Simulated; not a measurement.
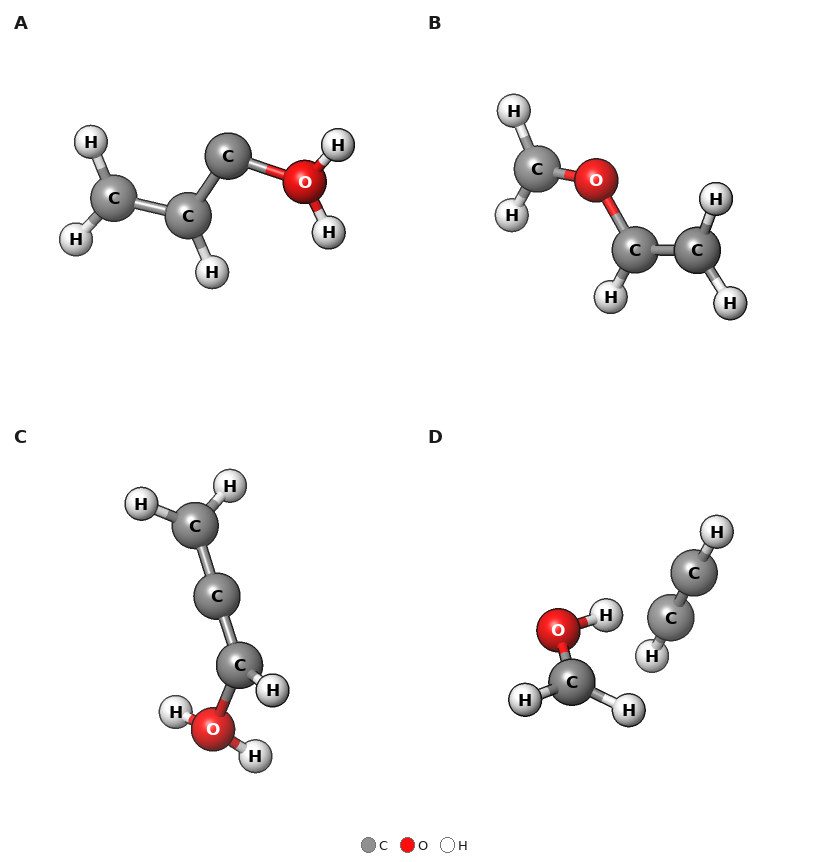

4 stationary structures of one formula. State: charge +1, singlet. Geometries: PBE-D4/def2-SVP. Electronic energies: PBE-D4/def2-SVP, without zero-point energy. No frequency run is at hand to confirm each as a minimum. Each is one conformer, not always the lowest.

Question: Rank them by energy, lowest first.

Answer: B is lowest; C lies 63.3 kJ/mol above it, D lies 137.3 kJ/mol above it, A lies 223.3 kJ/mol above it.

Timing: 4 timed runs behind this (inputs of 9 atoms) needed 9.5 to 37 s of wall time each, on 2 threads of Arm Neoverse V2. The hosts were shared, and the program was a development build.
